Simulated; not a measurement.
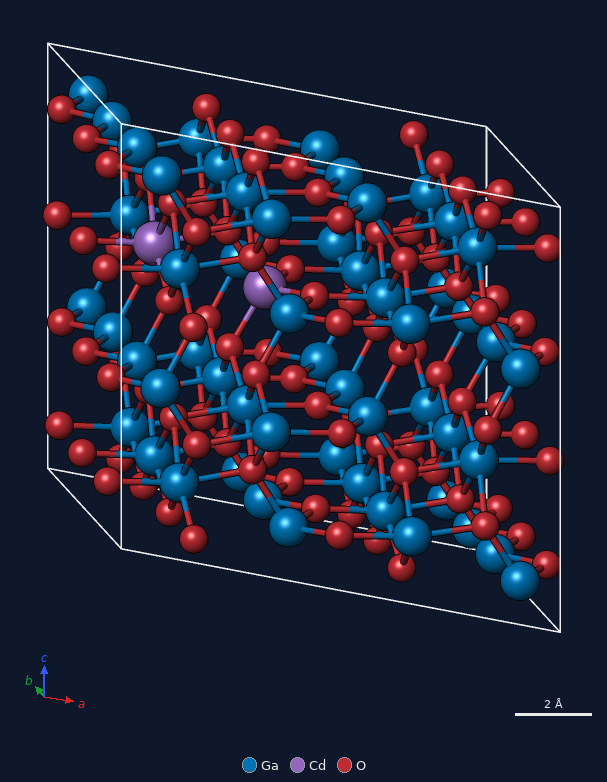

Figure 1. The input geometry (ball-and-stick view of the cell of the calculation, seen slightly off an axis). An atom can appear more than once, as a periodic image.

## Ga46Cd2O72: geometry relaxation (part 1 of 3)

System: Ga46Cd2O72 (defect cell, 120 atoms in the cell).
Method: DFT, PBEsol, PAW, plane waves.

The input
```yaml
crystal:
  lattice:
    - [12.277475, 0.000000, 0.000875]
    - [0.000000, 9.141769, 0.000000]
    - [-2.757181, 0.000000, 11.289146]
  atoms:
    - { symbol: Ga, position: [0.408307, 0.162599, 0.099838] }
    - { symbol: Ga, position: [0.411375, 0.167280, 0.602342] }
    - { symbol: Ga, position: [0.407101, 0.499594, 0.100631] }
    - { symbol: Ga, position: [0.412415, 0.835051, 0.103332] }
    - { symbol: Ga, position: [0.408862, 0.834483, 0.603347] }
    - { symbol: Ga, position: [0.159433, 0.163493, 0.156161] }
    - { symbol: Ga, position: [0.161263, 0.166412, 0.659058] }
    - { symbol: Ga, position: [0.158692, 0.500544, 0.155166] }
    - { symbol: Ga, position: [0.159891, 0.833570, 0.159196] }
    - { symbol: Ga, position: [0.158088, 0.833303, 0.658741] }
    - { symbol: Ga, position: [0.089141, 0.000083, 0.395808] }
    - { symbol: Ga, position: [0.092295, 0.999106, 0.896660] }
    - { symbol: Ga, position: [0.091765, 0.333670, 0.396752] }
    - { symbol: Ga, position: [0.091860, 0.332951, 0.900030] }
    - { symbol: Ga, position: [0.093066, 0.667286, 0.402296] }
    - { symbol: Ga, position: [0.091412, 0.668295, 0.897522] }
    - { symbol: Ga, position: [0.908882, 0.002866, 0.102346] }
    - { symbol: Ga, position: [0.909968, 0.001863, 0.601981] }
    - { symbol: Ga, position: [0.908385, 0.337672, 0.102259] }
    - { symbol: Ga, position: [0.909629, 0.331952, 0.602106] }
    - { symbol: Ga, position: [0.910416, 0.664093, 0.100870] }
    - { symbol: Ga, position: [0.909188, 0.667402, 0.603490] }
    - { symbol: Ga, position: [0.661768, 0.997516, 0.159813] }
    - { symbol: Ga, position: [0.658426, 0.000962, 0.658547] }
    - { symbol: Ga, position: [0.658063, 0.334657, 0.155042] }
    - { symbol: Ga, position: [0.657488, 0.331995, 0.657330] }
    - { symbol: Ga, position: [0.659322, 0.663109, 0.158248] }
    - { symbol: Ga, position: [0.656742, 0.669872, 0.656506] }
    - { symbol: Ga, position: [0.340256, 0.998537, 0.342196] }
    - { symbol: Ga, position: [0.342093, 0.999050, 0.843735] }
    - { symbol: Ga, position: [0.340889, 0.334662, 0.341532] }
    - { symbol: Ga, position: [0.338232, 0.333541, 0.842134] }
    - { symbol: Ga, position: [0.340480, 0.671441, 0.344045] }
    - { symbol: Ga, position: [0.343179, 0.669439, 0.841450] }
    - { symbol: Ga, position: [0.590219, 0.168831, 0.395928] }
    - { symbol: Ga, position: [0.588528, 0.168172, 0.897994] }
    - { symbol: Ga, position: [0.593859, 0.500617, 0.397590] }
    - { symbol: Ga, position: [0.592801, 0.504244, 0.896592] }
    - { symbol: Ga, position: [0.591573, 0.833605, 0.399030] }
    - { symbol: Ga, position: [0.592081, 0.829615, 0.898324] }
    - { symbol: Ga, position: [0.841772, 0.164898, 0.342927] }
    - { symbol: Ga, position: [0.839117, 0.166907, 0.842357] }
    - { symbol: Ga, position: [0.837931, 0.503691, 0.341313] }
    - { symbol: Ga, position: [0.840823, 0.498284, 0.840526] }
    - { symbol: Ga, position: [0.841532, 0.833682, 0.340867] }
    - { symbol: Ga, position: [0.840253, 0.835780, 0.842255] }
    - { symbol: Cd, position: [0.410933, 0.498785, 0.601225] }
    - { symbol: Cd, position: [0.159419, 0.497501, 0.656772] }
    - { symbol: O, position: [0.334937, 0.167914, 0.444285] }
    - { symbol: O, position: [0.334239, 0.165304, 0.945888] }
    - { symbol: O, position: [0.331550, 0.505023, 0.444104] }
    - { symbol: O, position: [0.331827, 0.501672, 0.946715] }
    - { symbol: O, position: [0.336588, 0.836307, 0.448384] }
    - { symbol: O, position: [0.333409, 0.830992, 0.945900] }
    - { symbol: O, position: [0.326125, 0.164785, 0.219085] }
    - { symbol: O, position: [0.327094, 0.167483, 0.718258] }
    - { symbol: O, position: [0.325473, 0.502668, 0.217936] }
    - { symbol: O, position: [0.326892, 0.503273, 0.717442] }
    - { symbol: O, position: [0.326176, 0.833093, 0.217267] }
    - { symbol: O, position: [0.326830, 0.831181, 0.720653] }
    - { symbol: O, position: [0.003965, 0.166217, 0.372990] }
    - { symbol: O, position: [0.000583, 0.170833, 0.871667] }
    - { symbol: O, position: [0.003730, 0.500370, 0.370770] }
    - { symbol: O, position: [0.004851, 0.499930, 0.871414] }
    - { symbol: O, position: [0.004316, 0.835678, 0.375774] }
    - { symbol: O, position: [0.004086, 0.834097, 0.876626] }
    - { symbol: O, position: [0.164932, 0.999847, 0.055442] }
    - { symbol: O, position: [0.162974, 0.998347, 0.553280] }
    - { symbol: O, position: [0.166353, 0.335978, 0.055120] }
    - { symbol: O, position: [0.164710, 0.331370, 0.553479] }
    - { symbol: O, position: [0.162593, 0.669327, 0.053388] }
    - { symbol: O, position: [0.166007, 0.668094, 0.556472] }
    - { symbol: O, position: [0.834193, 0.000723, 0.443530] }
    - { symbol: O, position: [0.834346, 0.000498, 0.947983] }
    - { symbol: O, position: [0.832285, 0.333201, 0.446679] }
    - { symbol: O, position: [0.833656, 0.333893, 0.943954] }
    - { symbol: O, position: [0.835890, 0.664810, 0.448523] }
    - { symbol: O, position: [0.837236, 0.667504, 0.942379] }
    - { symbol: O, position: [0.171529, 0.998978, 0.278690] }
    - { symbol: O, position: [0.171079, 0.999334, 0.779433] }
    - { symbol: O, position: [0.174922, 0.334122, 0.280029] }
    - { symbol: O, position: [0.172365, 0.337433, 0.783585] }
    - { symbol: O, position: [0.173245, 0.667526, 0.282305] }
    - { symbol: O, position: [0.173742, 0.665218, 0.780890] }
    - { symbol: O, position: [0.828665, 0.998720, 0.216772] }
    - { symbol: O, position: [0.828158, 0.001093, 0.719955] }
    - { symbol: O, position: [0.828083, 0.332205, 0.216951] }
    - { symbol: O, position: [0.824273, 0.331008, 0.716912] }
    - { symbol: O, position: [0.827621, 0.666319, 0.218517] }
    - { symbol: O, position: [0.828075, 0.666026, 0.720755] }
    - { symbol: O, position: [0.496746, 0.998902, 0.129584] }
    - { symbol: O, position: [0.495939, 0.000735, 0.629094] }
    - { symbol: O, position: [0.498548, 0.332062, 0.129890] }
    - { symbol: O, position: [0.496677, 0.336706, 0.629210] }
    - { symbol: O, position: [0.496043, 0.671245, 0.127603] }
    - { symbol: O, position: [0.496699, 0.663840, 0.630166] }
    - { symbol: O, position: [0.501962, 0.998049, 0.371118] }
    - { symbol: O, position: [0.501012, 0.007236, 0.871340] }
    - { symbol: O, position: [0.504787, 0.334921, 0.372984] }
    - { symbol: O, position: [0.504334, 0.331591, 0.874699] }
    - { symbol: O, position: [0.505421, 0.666623, 0.373216] }
    - { symbol: O, position: [0.507813, 0.663896, 0.872432] }
    - { symbol: O, position: [0.667239, 0.170357, 0.053805] }
    - { symbol: O, position: [0.667518, 0.169684, 0.560639] }
    - { symbol: O, position: [0.668066, 0.502698, 0.055586] }
    - { symbol: O, position: [0.666293, 0.502895, 0.556385] }
    - { symbol: O, position: [0.664099, 0.830945, 0.054971] }
    - { symbol: O, position: [0.665139, 0.834019, 0.554099] }
    - { symbol: O, position: [0.671637, 0.165483, 0.281458] }
    - { symbol: O, position: [0.673373, 0.166786, 0.779078] }
    - { symbol: O, position: [0.672032, 0.502139, 0.281056] }
    - { symbol: O, position: [0.670141, 0.499204, 0.780455] }
    - { symbol: O, position: [0.673103, 0.829808, 0.283118] }
    - { symbol: O, position: [0.678621, 0.835040, 0.782897] }
    - { symbol: O, position: [0.995863, 0.160790, 0.127870] }
    - { symbol: O, position: [0.993959, 0.170730, 0.626768] }
    - { symbol: O, position: [0.995006, 0.501721, 0.129646] }
    - { symbol: O, position: [0.997167, 0.500862, 0.630185] }
    - { symbol: O, position: [0.998728, 0.833713, 0.132441] }
    - { symbol: O, position: [0.994430, 0.836569, 0.625308] }
  symmetry: { detect: false }
kpoints:
  mp_grid: { grid: [1, 1, 1], shift: [0.25, 0.25, 0.25] }
hamiltonian:
  xc: pbesol
scf:
  occupations: { method: fermi_dirac, width: 0.01 }
relax:
  f_tol: 0.03
  max_steps: 80
  escape_saddle: false
  adjacent_minimum: "off"
output:
  forces: true
  eigenvalues: true
  populations: true
  write_density: true
  write_potential: true
  elf: true
  volumetric_format: npy
```

Hardware: 1 × NVIDIA H100 80GB HBM3, 4 threads of AMD EPYC, 45 GiB of memory available, shared host.

Launch command:
```bash
dft run in.yaml --threads 4 --pin off --max-ram 42750MiB --runs-dir r --events-out ev --progress --plain --backend cuda --devices 0, --max-vram 37GiB
```

Output
```
Pseudopotentials: kind: paw
Functional definition: PBEsol
  exchange = pbesol_x
  correlation = pbesol_c
Crystal: 120 atoms, lattice volume = 1267.091 Å³
Basis set: ecut = 420 eV, 24771 PW (Γ), exchange–correlation on 180×128×160 points (8 copies of the dense FFT grid, shifted against one another)
Bands: 655, of which v1, the nominal top of the filled ones, is band 535 counted from 1 (534 counted from 0)
Symmetry: 1 space group operations
k-points: 1
Non-local potential: Ga, projectors of the file, l = 0: 2, l = 1: 2, l = 2: 3, l = 3: 1
Non-local potential: Cd, projectors of the file, l = 0: 3, l = 1: 2, l = 2: 2, l = 3: 1
Non-local potential: O, projectors of the file, l = 0: 2, l = 1: 2, l = 2: 1
PAW form: soft (Blöchl's): semilocal exchange-correlation on the pseudo side does not see the compensation charge
PAW frozen core: Ga, regenerated for the run's functional, and the local potential with it (the file was generated under x = pbe(κ = 0.804, μ = 0.2195149727645171), c = pbe(β = 0.06672455060314922))
PAW frozen core: Cd, regenerated for the run's functional, and the local potential with it (the file was generated under x = pbe(κ = 0.804, μ = 0.2195149727645171), c = pbe(β = 0.06672455060314922))
PAW frozen core: O, regenerated for the run's functional, and the local potential with it (the file was generated under x = pbe(κ = 0.804, μ = 0.2195149727645171), c = pbe(β = 0.06672455060314922))
PAW one-centre angular grid: Ga, 590 points (default); XC on 64 Gauss nodes
PAW one-centre angular grid: Cd, 590 points (default); XC on 64 Gauss nodes
PAW one-centre angular grid: O, 110 points (default); XC on 64 Gauss nodes
Initial density: superposition of atomic densities (neutral atoms: chi_scale 0, normalization atom), corrected by the library's trained network
Initial wavefunctions: pseudopotential atomic-orbital guess
Functional: x = pbesol(κ = 0.804, μ = 0.12345679012345678), c = pbesol(β = 0.046)
SCF iter   1: F=—  HF=-228971.127832 eV  |F-HF|=—  |Δ(HF+E_count)|=         —  Δρ=2.02e-2  dr2=5.49e0  ethr=1.77e-3  ⟨swp⟩=6.0  Hψ=2431  notcnv=0  defer=4
preconditioner: auto → Resta (q_TF=auto, 2.652 Å⁻¹)  ε∞=4.8  [insulator: Δε(μ)=0.426 eV  Ē_g=17.412 eV  σ=0.010 eV  W_gap=1.00  n_scr=394 (ndim 8)  ℏωp=33.9 eV  f_vac=0.015  D(μ)=0.00/eV (n_scr^D=0)  ε∞_Penn≈4.8]
SCF iter   2: F=—  HF=-228969.982208 eV  |F-HF|=—  |Δ(HF+E_count)|=    1.15e0  Δρ=1.30e-2  dr2=2.86e0  ethr=5.13e-4  ⟨swp⟩=3.0  Hψ=1293  notcnv=0  defer=115
SCF iter   3: F=—  HF=-228970.068606 eV  |F-HF|=—  |Δ(HF+E_count)|=   8.64e-2  Δρ=1.17e-2  dr2=2.73e0  ethr=2.67e-4  ⟨swp⟩=2.0  Hψ=1035  notcnv=0  defer=115
SCF iter   4: F=—  HF=-228969.852718 eV  |F-HF|=—  |Δ(HF+E_count)|=   2.16e-1  Δρ=7.64e-3  dr2=9.47e-1  ethr=2.55e-4  ⟨swp⟩=1.0  Hψ=754  notcnv=0  defer=115
SCF iter   5: F=—  HF=-228969.797921 eV  |F-HF|=—  |Δ(HF+E_count)|=   5.48e-2  Δρ=6.37e-3  dr2=5.89e-1  ethr=8.85e-5  ⟨swp⟩=2.0  Hψ=549  notcnv=0  defer=115
SCF iter   6: F=—  HF=-228969.772013 eV  |F-HF|=—  |Δ(HF+E_count)|=   2.59e-2  Δρ=2.46e-3  dr2=9.44e-2  ethr=5.51e-5  ⟨swp⟩=2.0  Hψ=549  notcnv=0  defer=115
SCF iter   7: F=—  HF=-228969.758637 eV  |F-HF|=—  |Δ(HF+E_count)|=   1.34e-2  Δρ=1.33e-3  dr2=2.65e-2  ethr=8.82e-6  ⟨swp⟩=2.0  Hψ=1292  notcnv=0  defer=115
SCF iter   8: F=—  HF=-228969.761689 eV  |F-HF|=—  |Δ(HF+E_count)|=   3.05e-3  Δρ=9.55e-4  dr2=1.66e-2  ethr=2.47e-6  ⟨swp⟩=2.0  Hψ=544  notcnv=0  defer=115
SCF iter   9: F=—  HF=-228969.763862 eV  |F-HF|=—  |Δ(HF+E_count)|=   2.17e-3  Δρ=5.88e-4  dr2=6.25e-3  ethr=1.55e-6  ⟨swp⟩=1.0  Hψ=540  notcnv=0  defer=115
SCF iter  10: F=—  HF=-228969.763596 eV  |F-HF|=—  |Δ(HF+E_count)|=   2.66e-4  Δρ=2.00e-4  dr2=6.48e-4  ethr=5.84e-7  ⟨swp⟩=1.0  Hψ=540  notcnv=0  defer=115
SCF iter  11: F=—  HF=-228969.763582 eV  |F-HF|=—  |Δ(HF+E_count)|=   1.38e-5  Δρ=4.55e-5  dr2=2.99e-5  ethr=6.05e-8  ⟨swp⟩=2.0  Hψ=544  notcnv=0  defer=115
SCF iter  12: F=-228969.763579 eV  HF=-228969.763585 eV  |F-HF|=6.46e-6  |Δ(HF+E_count)|=   2.60e-6  Δρ=2.78e-5  dr2=9.19e-6  ethr=2.10e-9  ⟨swp⟩=17.0  Hψ=6538  notcnv=0
SCF 1 converged in 12 iterations: F = -228969.763579 eV  dr2 = 9.19e-6
  greatest PAW one-centre occupation: 1.000 electrons in one spin orbital (limit 2), on the Cd atom at site 46 (counted from 0), in its partial waves of l = 0
relax step   1: F+E_penalty+E_count = -228969.76357858 eV  Δ(F+E_penalty+E_count) = +0.000e0 eV  max|allowed force component| = 6.971e0 eV/Å  Δτ_max = 0.0000 Å  (12 SCF iters, dr2 threshold 2.25e-5 eV, accepted)
Initial density: handed on by an earlier stage of this run
Initial wavefunctions: those handed on with the density
iter 1 solved again at ethr=1.21e-4 eV; its pass at ethr=3.10e-3 eV (dr2=1.30e0 eV) is discarded
SCF iter   1: F=—  HF=-228973.927745 eV  |F-HF|=—  |Δ(HF+E_count)|=         —  Δρ=1.38e-2  dr2=1.44e0  ethr=1.21e-4  ⟨swp⟩=1.0  Hψ=2146  notcnv=0  defer=115
preconditioner: auto → LDOS  [insulator: Δε(μ)=0.069 eV  Ē_g=17.477 eV  σ=0.010 eV  W_gap=0.94  n_scr=394 (ndim 8)  ℏωp=33.9 eV  f_vac=0.010  D(μ)=13.55/eV (n_scr^D=58)  ε∞_Penn≈4.8  β→1.0]
SCF iter   2: F=—  HF=-228973.817602 eV  |F-HF|=—  |Δ(HF+E_count)|=   1.10e-1  Δρ=7.07e-3  dr2=3.12e-1  ethr=1.21e-4  ⟨swp⟩=3.0  Hψ=1079  notcnv=0  defer=115
SCF iter   3: F=—  HF=-228973.743963 eV  |F-HF|=—  |Δ(HF+E_count)|=   7.36e-2  Δρ=2.12e-3  dr2=4.94e-2  ethr=2.92e-5  ⟨swp⟩=2.0  Hψ=1292  notcnv=0  defer=115
SCF iter   4: F=—  HF=-228973.743503 eV  |F-HF|=—  |Δ(HF+E_count)|=   4.60e-4  Δρ=1.17e-3  dr2=2.01e-2  ethr=4.61e-6  ⟨swp⟩=2.0  Hψ=1075  notcnv=0  defer=115
SCF iter   5: F=—  HF=-228973.741238 eV  |F-HF|=—  |Δ(HF+E_count)|=   2.26e-3  Δρ=9.12e-4  dr2=1.26e-2  ethr=1.88e-6  ⟨swp⟩=2.0  Hψ=764  notcnv=0  defer=115
relax step   2: F+E_penalty+E_count = -228973.73770886 eV  Δ(F+E_penalty+E_count) = -3.974e0 eV  max|allowed force component| = 2.181e0 eV/Å  Δτ_max = 0.1450 Å  (11 SCF iters, dr2 threshold 1.00e-4 eV, accepted)
preconditioner: auto → LDOS  [insulator: Δε(μ)=0.048 eV  Ē_g=17.467 eV  σ=0.010 eV  W_gap=0.83  n_scr=394 (ndim 8)  ℏωp=33.9 eV  f_vac=0.010  D(μ)=30.28/eV (n_scr^D=178)  ε∞_Penn≈4.8  β→1.0]
preconditioner: auto → Resta (q_TF=auto, 2.652 Å⁻¹)  ε∞=4.8  [insulator: Δε(μ)=0.144 eV  Ē_g=17.445 eV  σ=0.010 eV  W_gap=1.00  n_scr=394 (ndim 8)  ℏωp=33.9 eV  f_vac=0.010  D(μ)=0.31/eV (n_scr^D=0)  ε∞_Penn≈4.8  β→0.5]
relax step   3: F+E_penalty+E_count = -228974.59604434 eV  Δ(F+E_penalty+E_count) = -8.583e-1 eV  max|allowed force component| = 8.090e-1 eV/Å  Δτ_max = 0.2000 Å  (13 SCF iters, dr2 threshold 1.00e-4 eV, accepted)
preconditioner: auto → LDOS  [metal: Δε(μ)=0.019 eV  Ē_g=17.472 eV  σ=0.010 eV  W_gap=0.45  n_scr=394 (ndim 8)  ℏωp=33.9 eV  f_vac=0.011  D(μ)=80.13/eV (n_scr^D=818)  β→1.0]
relax step   4: F+E_penalty+E_count = -228974.38592234 eV  Δ(F+E_penalty+E_count) = +2.101e-1 eV  max|allowed force component| = 6.305e-1 eV/Å  Δτ_max = 0.2000 Å  (14 SCF iters, dr2 threshold 6.41e-5 eV, rejected (line search))
preconditioner: auto → Resta (q_TF=auto, 2.652 Å⁻¹)  ε∞=4.8  [insulator: Δε(μ)=0.069 eV  Ē_g=17.466 eV  σ=0.010 eV  W_gap=0.94  n_scr=394 (ndim 8)  ℏωp=33.9 eV  f_vac=0.010  D(μ)=12.39/eV (n_scr^D=52)  ε∞_Penn≈4.8]
```

Time and hardware: the PBEsol relaxation behind this (120 atoms in its input) took 18 s (wall time) on one NVIDIA H100 GPU, with 4 threads of AMD EPYC 7R13. The machine was shared with other jobs. The program was a development build.
